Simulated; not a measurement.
# Y on Zr(0001): change of the work function, part 2 of 4

Aim: the work function of Zr(0001) at several coverages of Y (fcc site), and the dipole that each adsorbate carries.

Plane-wave DFT, PBE, built-in PAW.

So far, work function, upper face (eV): step 2 (the clean slab) 4.17.

## Step 3: Adsorbate added, k-mesh 4×4×1, coverage 0.111 ML

System of this step: Y/Zr(0001). The cell holds 37 atoms: 36 Zr and 1 Y. Its edges and angles: a = 9.690 Å, b = 9.690 Å, c = 28.949 Å, α = 90.0°, β = 90.0°, γ = 60.0°. Vacuum lies along c.

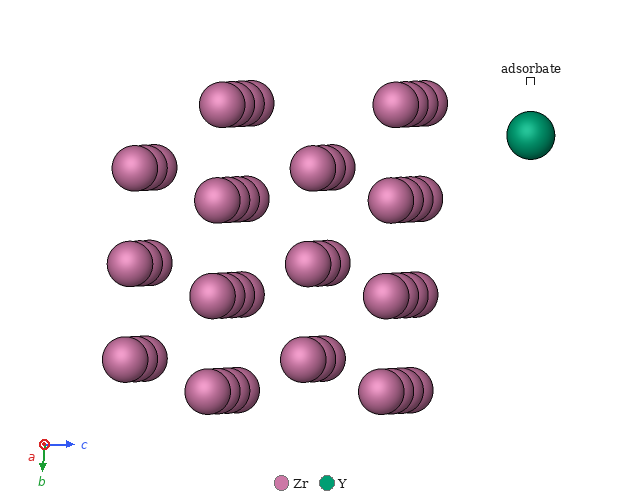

The cell of this step (zirconium pink, yttrium teal). Some periodic images of atoms are drawn too.

The clean slab as it ended is repeated in the plane and the adsorbate is set on one face; the cell's size fixes the coverage, and the k-mesh shrinks with it to keep the sampling density about even. Adsorbate and upper layers relax, since the dipole depends on the height.

File input.yaml:

```yaml
crystal:
  lattice:
    - [9.69, 0.0, 0.0]
    - [4.845, 8.3917861626, 0.0]
    - [0.0, 0.0, 28.9489988828]
  atoms:
    - { symbol: Zr, position: [0.2222222222, 0.2222222222, 0.3108915799] }
    - { symbol: Zr, position: [0.0, 0.0, 0.3997614925] }
    - { symbol: Zr, position: [0.2222222222, 0.2222222222, 0.4920708675] }
    - { symbol: Zr, position: [0.0, 0.0, 0.5763451211] }
    - { symbol: Zr, position: [0.2222222222, 0.5555555556, 0.3108915799] }
    - { symbol: Zr, position: [0.0, 0.3333333333, 0.3997614925] }
    - { symbol: Zr, position: [0.2222222222, 0.5555555556, 0.4920708675] }
    - { symbol: Zr, position: [0.0, 0.3333333333, 0.5763451211] }
    - { symbol: Zr, position: [0.2222222222, 0.8888888889, 0.3108915799] }
    - { symbol: Zr, position: [0.0, 0.6666666667, 0.3997614925] }
    - { symbol: Zr, position: [0.2222222222, 0.8888888889, 0.4920708675] }
    - { symbol: Zr, position: [0.0, 0.6666666667, 0.5763451211] }
    - { symbol: Zr, position: [0.5555555556, 0.2222222222, 0.3108915799] }
    - { symbol: Zr, position: [0.3333333333, 0.0, 0.3997614925] }
    - { symbol: Zr, position: [0.5555555556, 0.2222222222, 0.4920708675] }
    - { symbol: Zr, position: [0.3333333333, 0.0, 0.5763451211] }
    - { symbol: Zr, position: [0.5555555556, 0.5555555556, 0.3108915799] }
    - { symbol: Zr, position: [0.3333333333, 0.3333333333, 0.3997614925] }
    - { symbol: Zr, position: [0.5555555556, 0.5555555556, 0.4920708675] }
    - { symbol: Zr, position: [0.3333333333, 0.3333333333, 0.5763451211] }
    - { symbol: Zr, position: [0.5555555556, 0.8888888889, 0.3108915799] }
    - { symbol: Zr, position: [0.3333333333, 0.6666666667, 0.3997614925] }
    - { symbol: Zr, position: [0.5555555556, 0.8888888889, 0.4920708675] }
    - { symbol: Zr, position: [0.3333333333, 0.6666666667, 0.5763451211] }
    - { symbol: Zr, position: [0.8888888889, 0.2222222222, 0.3108915799] }
    - { symbol: Zr, position: [0.6666666667, 0.0, 0.3997614925] }
    - { symbol: Zr, position: [0.8888888889, 0.2222222222, 0.4920708675] }
    - { symbol: Zr, position: [0.6666666667, 0.0, 0.5763451211] }
    - { symbol: Zr, position: [0.8888888889, 0.5555555556, 0.3108915799] }
    - { symbol: Zr, position: [0.6666666667, 0.3333333333, 0.3997614925] }
    - { symbol: Zr, position: [0.8888888889, 0.5555555556, 0.4920708675] }
    - { symbol: Zr, position: [0.6666666667, 0.3333333333, 0.5763451211] }
    - { symbol: Zr, position: [0.8888888889, 0.8888888889, 0.3108915799] }
    - { symbol: Zr, position: [0.6666666667, 0.6666666667, 0.3997614925] }
    - { symbol: Zr, position: [0.8888888889, 0.8888888889, 0.4920708675] }
    - { symbol: Zr, position: [0.6666666667, 0.6666666667, 0.5763451211] }
    - { symbol: "Y", position: [0.1111111111, 0.1111111111, 0.6891084201] }
kpoints:
  mp_grid: { grid: [4, 4, 1] }
hamiltonian:
  xc: pbe
scf:
  occupations: { method: fermi_dirac, width: 0.1 }
  convergence: { dr2_threshold: 1.0e-08 }
efield:
  axis: 3
  dipole_correction: true
  ramp_position: 0.97
  ramp_width: 0.06
relax:
  f_tol: 0.02
  max_steps: 60
  constraints:
    - { sites: [0, 1, 4, 5, 8, 9, 12, 13, 16, 17, 20, 21, 24, 25, 28, 29, 32, 33] }
output:
  write_potential: true
  write_density: true
  volumetric_format: npy
```

Launch:

```sh
dft run input.yaml --threads 4 --pin off --max-ram 16384MiB --backend cpu --events-out ev --progress --plain --runs-dir out
```

Numbers of over 12 decimals in the logs are rounded to 6 here.

Log:

```text
[...]
Crystal: 37 atoms, lattice volume = 2354.029 Å³
Basis set: ecut = 420 eV, 45985 PW (Γ), exchange–correlation on 144×144×400 points (8 copies of the dense FFT grid, shifted against one another)
Bands: 266, of which v1, the nominal top of the filled ones, is band 222 counted from 1 (221 counted from 0)
Symmetry: 6 space group operations
[...]
k-points: 4 of 16 (time reversal used)
[...]
SCF iter   1: F=—  HF=-154449.712560 eV  |F-HF|=—  |Δ(HF+E_count)|=         —  Δρ=4.22e-3  dr2=3.26e0  ethr=1.77e-3  p=0.501 e·Å  D=3.85e-2 V/Å  ΔV_dip=-1.11 eV  dr2_dipole=4.38e-1  V_vac-E_F(+/−)=3.01/4.12 eV  ⟨swp⟩=10.0  Hψ=5433  notcnv=0
[...]
SCF iter  10: F=-154449.628431 eV  HF=-154449.628431 eV  |F-HF|=1.01e-8  |Δ(HF+E_count)|=   8.97e-8  Δρ=3.23e-7  dr2=6.02e-9  ethr=2.26e-12  p=0.542 e·Å  D=4.16e-2 V/Å  ΔV_dip=-1.21 eV  dr2_dipole=4.22e-11  V_vac-E_F(+/−)=2.97/4.18 eV  ⟨swp⟩=14.2  Hψ=9795  notcnv=0
SCF 1 converged in 10 iterations: F = -154449.628431 eV  dr2 = 6.02e-9
[...]
relax step   1: F+E_penalty+E_count = -154449.62843134 eV  Δ(F+E_penalty+E_count) = +0.000e0 eV  max|allowed force component| = 2.049e0 eV/Å  Δτ_max = 0.0000 Å  (10 SCF iters, accepted)
[...]
SCF iter   1: F=—  HF=-154450.209724 eV  |F-HF|=—  |Δ(HF+E_count)|=         —  Δρ=2.50e-3  dr2=1.43e0  ethr=2.73e-4  p=0.542 e·Å  D=4.16e-2 V/Å  ΔV_dip=-1.21 eV  dr2_dipole=2.65e-1  V_vac-E_F(+/−)=2.98/4.19 eV  ⟨swp⟩=1.2  Hψ=2981  notcnv=0
[...]
eigensolver tolerance schedule calibrated: the retry pair's looser diagonalisation under-reported the residual by θ = 0.15 (0.15/decade); ethr = c·dr2/N_el runs at the constant in force after the calibration composes with the one it found (an armed cap, an earlier calibration), c = 4.7e-2
[...]
SCF iter   2: F=—  HF=-154450.126093 eV  |F-HF|=—  |Δ(HF+E_count)|=   8.36e-2  Δρ=1.10e-3  dr2=1.27e-1  ethr=1.51e-4  p=0.543 e·Å  D=4.18e-2 V/Å  ΔV_dip=-1.21 eV  dr2_dipole=3.45e-3  V_vac-E_F(+/−)=2.97/4.18 eV  ⟨swp⟩=3.0  Hψ=1948  notcnv=0
[...]
SCF iter  10: F=-154450.116618 eV  HF=-154450.116618 eV  |F-HF|=1.83e-9  |Δ(HF+E_count)|=   3.46e-8  Δρ=1.31e-7  dr2=8.01e-10  ethr=1.06e-12  p=0.544 e·Å  D=4.18e-2 V/Å  ΔV_dip=-1.21 eV  dr2_dipole=4.68e-11  V_vac-E_F(+/−)=2.97/4.18 eV  ⟨swp⟩=14.2  Hψ=9408  notcnv=0
SCF 2 converged in 10 iterations: F = -154450.116618 eV  dr2 = 8.01e-10
[...]
relax step   2: F+E_penalty+E_count = -154450.11661800 eV  Δ(F+E_penalty+E_count) = -4.882e-1 eV  max|allowed force component| = 1.893e0 eV/Å  Δτ_max = 0.1948 Å  (10 SCF iters, accepted)
SCF iter   1: F=—  HF=-154450.560160 eV  |F-HF|=—  |Δ(HF+E_count)|=         —  Δρ=2.57e-3  dr2=2.19e0  ethr=2.61e-3  p=0.544 e·Å  D=4.18e-2 V/Å  ΔV_dip=-1.21 eV  dr2_dipole=6.77e-1  V_vac-E_F(+/−)=2.98/4.19 eV  ⟨swp⟩=4.8  Hψ=1819  notcnv=0
[...]
SCF iter   9: F=-154450.476614 eV  HF=-154450.476614 eV  |F-HF|=8.61e-9  |Δ(HF+E_count)|=   8.09e-8  Δρ=3.51e-7  dr2=7.56e-9  ethr=2.26e-12  p=0.518 e·Å  D=3.98e-2 V/Å  ΔV_dip=-1.15 eV  dr2_dipole=1.66e-10  V_vac-E_F(+/−)=3.03/4.18 eV  ⟨swp⟩=11.8  Hψ=10425  notcnv=0
SCF 3 converged in 9 iterations: F = -154450.476614 eV  dr2 = 7.56e-9
relax step   3: F+E_penalty+E_count = -154450.47661441 eV  Δ(F+E_penalty+E_count) = -3.600e-1 eV  max|allowed force component| = 1.350e0 eV/Å  Δτ_max = 0.1948 Å  (9 SCF iters, accepted)
[...]
relax step   4: F+E_penalty+E_count = -154450.69038812 eV  Δ(F+E_penalty+E_count) = -2.138e-1 eV  max|allowed force component| = 5.590e-1 eV/Å  Δτ_max = 0.1949 Å  (9 SCF iters, accepted)
[...]
relax step   5: F+E_penalty+E_count = -154450.80880615 eV  Δ(F+E_penalty+E_count) = -1.184e-1 eV  max|allowed force component| = 1.561e-1 eV/Å  Δτ_max = 0.2000 Å  (10 SCF iters, accepted)
[...]
relax step   6: F+E_penalty+E_count = -154450.81702943 eV  Δ(F+E_penalty+E_count) = -8.223e-3 eV  max|allowed force component| = 9.295e-2 eV/Å  Δτ_max = 0.0581 Å  (8 SCF iters, accepted)
[...]
relax step   7: F+E_penalty+E_count = -154450.82165064 eV  Δ(F+E_penalty+E_count) = -4.621e-3 eV  max|allowed force component| = 2.359e-2 eV/Å  Δτ_max = 0.0190 Å  (8 SCF iters, accepted)
SCF iter   1: F=—  HF=-154450.825406 eV  |F-HF|=—  |Δ(HF+E_count)|=         —  Δρ=2.63e-4  dr2=1.14e-2  ethr=2.38e-5  p=0.450 e·Å  D=3.46e-2 V/Å  ΔV_dip=-1.00 eV  dr2_dipole=2.32e-4  V_vac-E_F(+/−)=3.18/4.19 eV  ⟨swp⟩=2.0  Hψ=1537  notcnv=0
[...]
SCF iter   8: F=-154450.822516 eV  HF=-154450.822516 eV  |F-HF|=2.56e-9  |Δ(HF+E_count)|=   1.30e-8  Δρ=1.40e-7  dr2=1.27e-9  ethr=2.26e-12  p=0.451 e·Å  D=3.47e-2 V/Å  ΔV_dip=-1.00 eV  dr2_dipole=4.86e-12  V_vac-E_F(+/−)=3.18/4.19 eV  ⟨swp⟩=11.0  Hψ=6882  notcnv=0
SCF 8 converged in 8 iterations: F = -154450.822516 eV  dr2 = 1.27e-9
relax step   8: F+E_penalty+E_count = -154450.82251585 eV  Δ(F+E_penalty+E_count) = -8.652e-4 eV  max|allowed force component| = 5.601e-3 eV/Å  Δτ_max = 0.0076 Å  (8 SCF iters, accepted)
NSCF: frozen V_eff on 4 k-points
[...]
SCF converged after 8 iterations
Free energy (F): -154450.822516 eV
[...]
Internal energy: -154448.851880 eV  (E = F + TS)
E sigma→0 (E₀):  -154449.837198 eV
Entropy (-TS):   -1.970636 eV (-53.260 meV/atom)
Fermi energy:    2.885625 eV
Dipole field:    D = 0.034689 V/Å  (p = 0.451279 e·Å, saw-weighted, corrected)
Work function:   Φ+ = 3.1815 eV   Φ− = 4.1857 eV
[...]
--- Forces (eV/Å), atoms counted from 1 ---
  atom   1  Zr    -0.02133044    -0.01231513     0.40457209
  atom   2  Zr    -0.01561077    -0.00901288    -0.54412026
  atom   3  Zr    -0.00467139    -0.00269703     0.00560095
  atom   4  Zr    -0.00000717    -0.00000414    -0.00473024
  atom   5  Zr    -0.01614275     0.00932002     0.47377168
  atom   6  Zr     0.00000000     0.01802577    -0.54412026
  atom   7  Zr    -0.00101077     0.00058357     0.00190137
  atom   8  Zr    -0.00000000     0.00000828    -0.00473024
  atom   9  Zr     0.00000000     0.02463027     0.40457209
  atom  10  Zr     0.05682595    -0.03280848    -0.37471638
  atom  11  Zr     0.00000000     0.00539406     0.00560095
  atom  12  Zr     0.00050469    -0.00029139     0.00060336
  atom  13  Zr     0.00000000    -0.01864005     0.47377168
  atom  14  Zr     0.01561077    -0.00901288    -0.54412026
  atom  15  Zr     0.00000000    -0.00116714     0.00190137
  atom  16  Zr     0.00000717    -0.00000414    -0.00473024
  atom  17  Zr     0.01614275     0.00932002     0.47377168
  atom  18  Zr     0.06149246     0.03550269    -0.39243672
  atom  19  Zr     0.00101077     0.00058357     0.00190137
  atom  20  Zr     0.00000458     0.00000265    -0.00384223
  atom  21  Zr    -0.00790015     0.00456115     0.43438214
  atom  22  Zr     0.00000000    -0.07100538    -0.39243672
  atom  23  Zr    -0.00219531     0.00126747    -0.00158564
  atom  24  Zr    -0.00000000    -0.00000529    -0.00384223
  atom  25  Zr     0.02133044    -0.01231513     0.40457209
  atom  26  Zr    -0.00000000     0.06561696    -0.37471638
  atom  27  Zr     0.00467139    -0.00269703     0.00560095
  atom  28  Zr     0.00000000     0.00058277     0.00060336
  atom  29  Zr    -0.00000000    -0.00912230     0.43438214
  atom  30  Zr    -0.06149246     0.03550269    -0.39243672
  atom  31  Zr     0.00000000    -0.00253493    -0.00158564
  atom  32  Zr    -0.00000458     0.00000265    -0.00384223
  atom  33  Zr     0.00790015     0.00456115     0.43438214
  atom  34  Zr    -0.05682595    -0.03280848    -0.37471638
  atom  35  Zr     0.00219531     0.00126747    -0.00158564
  atom  36  Zr    -0.00050469    -0.00029139     0.00060336
  atom  37  Y      0.00000000    -0.00000000     0.00178728
  max |Σ_I F_I| component: 1.24e-5 eV/Å
--- Band table (eV) ---
  k-point 0: bands = [... 218 lower, 2.9829, 2.9829, 2.9889, 3.0134, 3.0134, 3.0198, 3.0206, 3.0207, ... 40 higher]
  k-point 1: bands = [... 218 lower, 2.7847, 2.8049, 2.8241, 2.8599, 2.9055, 2.9941, 2.9994, 3.0727, ... 40 higher]
  k-point 2: bands = [... 218 lower, 2.7743, 2.8246, 2.8798, 2.9043, 2.9178, 2.9221, 2.9483, 3.0081, ... 40 higher]
  k-point 3: bands = [... 218 lower, 2.7807, 2.8066, 2.8308, 2.8437, 2.8735, 2.8837, 2.9246, 3.0494, ... 40 higher]
--- Relaxed structure (8 steps of the walk, 8 accepted, 0 SCFs on fresh bases) ---
  F+E_penalty+E_count = -154450.82251585 eV   max|allowed force component| = 5.601e-3 eV/Å
  atoms:
    - { symbol: Zr, position: [0.222222, 0.222222, 0.310892] }
    - { symbol: Zr, position: [1.1111101403313758e-11, 1.1111101403313757e-11, 0.3997614925] }
    - { symbol: Zr, position: [0.224282, 0.224282, 0.489218] }
    - { symbol: Zr, position: [0.00174089, 0.00174089, 0.572623] }
    - { symbol: Zr, position: [0.222222, 0.555556, 0.310892] }
    - { symbol: Zr, position: [1.1111112030448567e-11, 0.333333, 0.3997614925] }
    - { symbol: Zr, position: [0.221568, 0.555883, 0.495197] }
    - { symbol: Zr, position: [0.00174089, 0.329852, 0.572623] }
    - { symbol: Zr, position: [0.222222, 0.888889, 0.310892] }
    - { symbol: Zr, position: [-2.2222279572048365e-11, 0.666667, 0.3997614925] }
    - { symbol: Zr, position: [0.224282, 0.884770, 0.489218] }
    - { symbol: Zr, position: [-0.00235148, 0.667842, 0.579254] }
    - { symbol: Zr, position: [0.555556, 0.222222, 0.310892] }
    - { symbol: Zr, position: [0.333333, 1.1111101403313757e-11, 0.3997614925] }
    - { symbol: Zr, position: [0.555883, 0.221568, 0.495197] }
    - { symbol: Zr, position: [0.329852, 0.00174089, 0.572623] }
    - { symbol: Zr, position: [0.555556, 0.555556, 0.310892] }
    - { symbol: Zr, position: [0.333333, 0.333333, 0.3997614925] }
    - { symbol: Zr, position: [0.555883, 0.555883, 0.495197] }
    - { symbol: Zr, position: [0.327341, 0.327341, 0.580452] }
    - { symbol: Zr, position: [0.555556, 0.888889, 0.310892] }
    - { symbol: Zr, position: [0.333333, 0.666667, 0.3997614925] }
    - { symbol: Zr, position: [0.561183, 0.886075, 0.490969] }
    - { symbol: Zr, position: [0.327341, 0.678652, 0.580452] }
    - { symbol: Zr, position: [0.888889, 0.222222, 0.310892] }
    - { symbol: Zr, position: [0.666667, -2.222223468803194e-11, 0.3997614925] }
    - { symbol: Zr, position: [0.884770, 0.224282, 0.489218] }
    - { symbol: Zr, position: [0.667842, -0.00235148, 0.579254] }
    - { symbol: Zr, position: [0.888889, 0.555556, 0.310892] }
    - { symbol: Zr, position: [0.666667, 0.333333, 0.3997614925] }
    - { symbol: Zr, position: [0.886075, 0.561183, 0.490969] }
    - { symbol: Zr, position: [0.678652, 0.327341, 0.580452] }
    - { symbol: Zr, position: [0.888889, 0.888889, 0.310892] }
    - { symbol: Zr, position: [0.666667, 0.666667, 0.3997614925] }
    - { symbol: Zr, position: [0.886075, 0.886075, 0.490969] }
    - { symbol: Zr, position: [0.667842, 0.667842, 0.579254] }
    - { symbol: Y, position: [0.111111, 0.111111, 0.660299] }
```

Run time: 21 min. Hardware: 4 threads of Arm Neoverse V1, shared host; peak memory 10 GiB.

The steps of the relaxation:

```tsv
step	energy less that of the first step (eV)	largest force component (eV/Å)
1	0.0000	2.0486
2	-0.4882	1.8935
3	-0.8482	1.3501
4	-1.0620	0.5590
5	-1.1804	0.1561
6	-1.1886	0.0929
7	-1.1932	0.0236
8	-1.1941	0.0056
```

Forces are held to the 6 operations that the run works with; a distortion that breaks them can't arise in this run.

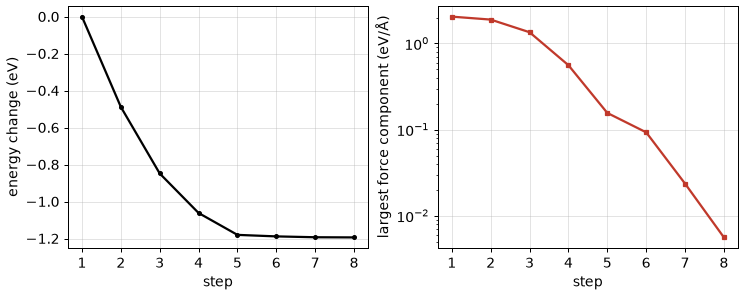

Energy and largest force along the relaxation.

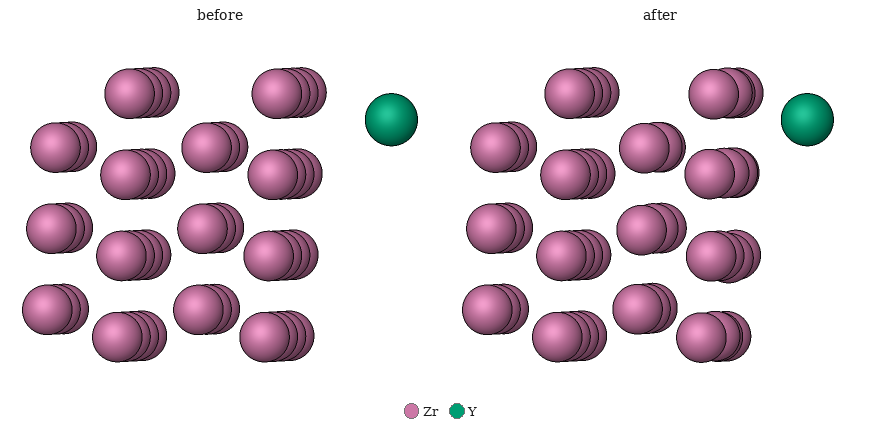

The structure before and after the relaxation, drawn at the same scale.

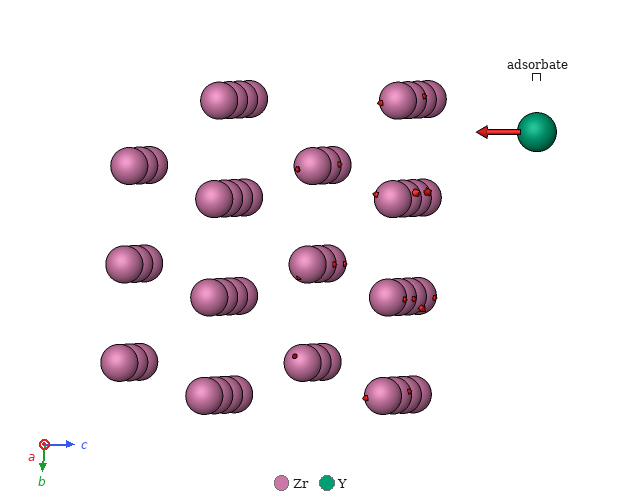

Displacements in the relaxation, exaggerated; the longest in the cell stands for 0.83 Å. Some periodic images of atoms are drawn too.

The atoms that moved most (Å):

```tsv
atom	dx	dy	dz	length
Y37	0.000	0.000	-0.834	0.834
Zr20	-0.087	-0.050	0.119	0.156
Zr32	0.087	-0.050	0.119	0.156
Zr24	0.000	0.101	0.119	0.156
Zr8	0.000	-0.029	-0.108	0.112
Zr16	-0.025	0.015	-0.108	0.112
Zr4	0.025	0.015	-0.108	0.112
Zr19	0.005	0.003	0.090	0.091
```

The relaxed structure:

```xyz
37
Lattice="9.6900 0.0000 0.0000 4.8450 8.3918 0.0000 0.0000 0.0000 28.9490" Properties=species:S:1:pos:R:3
Zr    3.2300    1.8648    9.0000
Zr    0.0000    0.0000   11.5727
Zr    3.2599    1.8821   14.1624
Zr    0.0253    0.0146   16.5768
Zr    4.8450    4.6621    9.0000
Zr    1.6150    2.7973   11.5727
Zr    4.8402    4.6648   14.3354
Zr    1.6150    2.7680   16.5768
Zr    6.4600    7.4594    9.0000
Zr    3.2300    5.5945   11.5727
Zr    6.4600    7.4248   14.1624
Zr    3.2129    5.6044   16.7688
Zr    6.4600    1.8648    9.0000
Zr    3.2300    0.0000   11.5727
Zr    6.4600    1.8594   14.3354
Zr    3.2047    0.0146   16.5768
Zr    8.0750    4.6621    9.0000
Zr    4.8450    2.7973   11.5727
Zr    8.0798    4.6648   14.3354
Zr    4.7579    2.7470   16.8035
Zr    9.6900    7.4594    9.0000
Zr    6.4600    5.5945   11.5727
Zr    9.7309    7.4358   14.2130
Zr    6.4600    5.6951   16.8035
Zr    9.6900    1.8648    9.0000
Zr    6.4600    0.0000   11.5727
Zr    9.6601    1.8821   14.1624
Zr    6.4600   -0.0197   16.7688
Zr   11.3050    4.6621    9.0000
Zr    8.0750    2.7973   11.5727
Zr   11.3050    4.7093   14.2130
Zr    8.1621    2.7470   16.8035
Zr   12.9200    7.4594    9.0000
Zr    9.6900    5.5945   11.5727
Zr   12.8791    7.4358   14.2130
Zr    9.7071    5.6044   16.7688
Y     1.6150    0.9324   19.1150
```

Numbers from this step:

```yaml
energy_at_zero_smearing: -154449.8372 eV
work_function_upper_face: 3.181 eV
work_function_lower_face: 4.186 eV
dipole_along_the_normal: 0.4513 e·Å
step_between_the_vacuum_levels: -1.004 eV
```

Running mean over 2.573 Å of the planar mean; the ramp of the sawtooth is left out. Electron's electrostatic potential energy less the Fermi level against z:

```tsv
z (Å)	electron's electrostatic potential energy less the Fermi level (eV)
4	4.18
6	3.92
8	-5.12
10	-8.32
12	-8.18
14	-8.24
16	-8.78
18	-3.59
20	2.24
22	3.15
24	3.18
```

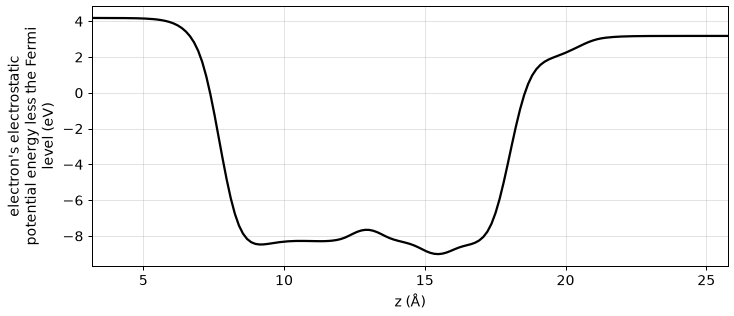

Electron's electrostatic potential energy less the Fermi level, plotted against z.

The relaxation took 8 steps and lowered the energy by 1.2 eV; the largest force on the free atoms ends at 0.0056 eV/Å.

The covered face has 3.18 eV, -0.98 eV against the clean one; the bare back face has moved by +0.01 eV, a measure of how thin the slab is.

[end of part 2 of 4]

[Logs are printed without paths, hosts, clocks, repeated set-up lines and the standing remarks that a program may print on its own settings, such as how far it seeks lower states.]

[Hosts, paths, dates, database ids (printed as entryN), source tags and the programs' standing remarks are cut or masked in the printed files.]

[Maps of the electrostatic potential energy from the program leave out the sawtooth potential of an applied field or a dipole correction, so their vacuum need not be flat; planar profiles and work functions include it.]
